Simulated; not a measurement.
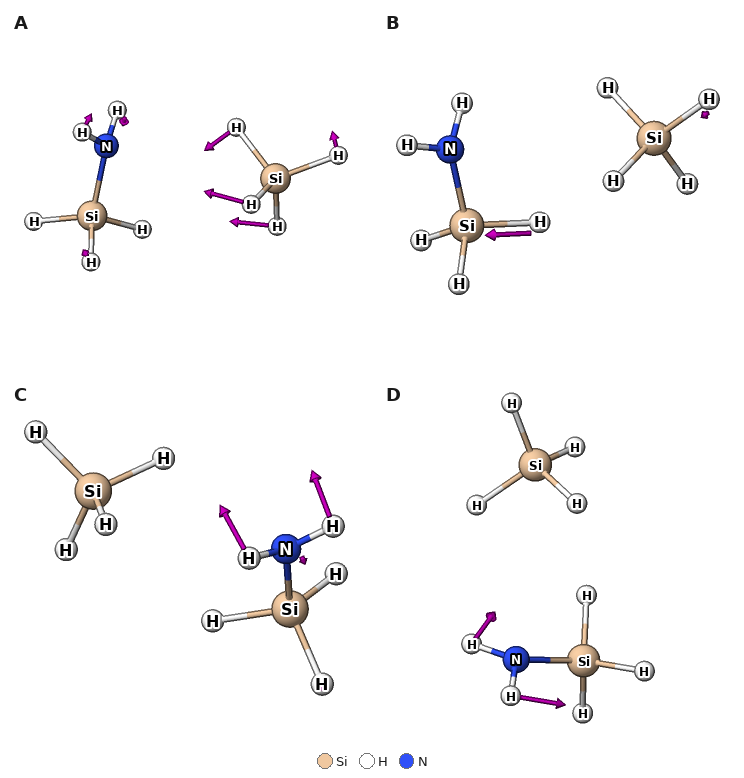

4 normal modes of one molecule or complex, as arrows. Harmonic vibrations computed with RKS PBE0-D4/def2-TZVP at a stationary point of the same level.

> Match the panels to the wavenumbers 376 cm⁻¹, 899 cm⁻¹, 1584 cm⁻¹, 2221 cm⁻¹.

A: 899 cm⁻¹, H–Si–H bending
B: 2221 cm⁻¹, Si–H stretching
C: 376 cm⁻¹
D: 1584 cm⁻¹, angle bending

Time and hardware: a run of the PBE0-D4/def2-TZVP vibrational analysis behind this (12 atoms in its input) took 92 s (wall time) on 4 threads of Arm Neoverse V1. The host was shared, and the program was a development build.
